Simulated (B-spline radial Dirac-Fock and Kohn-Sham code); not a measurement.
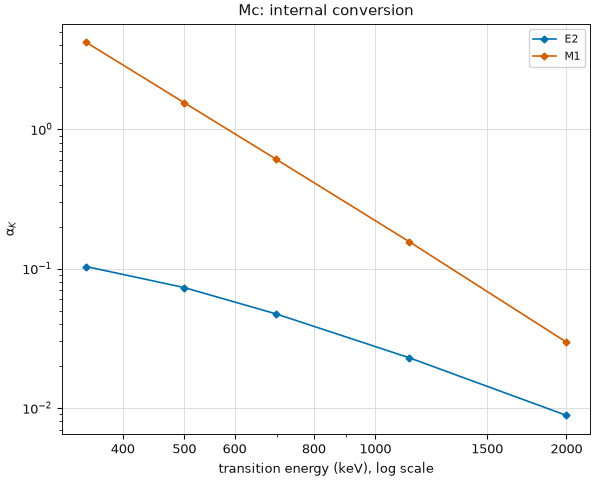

Fig. 1. K-shell internal conversion coefficients against transition energy, at the marked points and joined by straight lines (also across edges). System: moscovium (Z = 115). Level of theory: a Dirac–Hartree–Slater potential of the neutral atom, no hole, surface-current nucleus; calculated with a B-spline radial atomic code.

E2 goes from 0.103 at 350 keV to 0.00884 at 2000 keV; M1 goes from 4.20 at 350 keV to 0.0296 at 2000 keV.
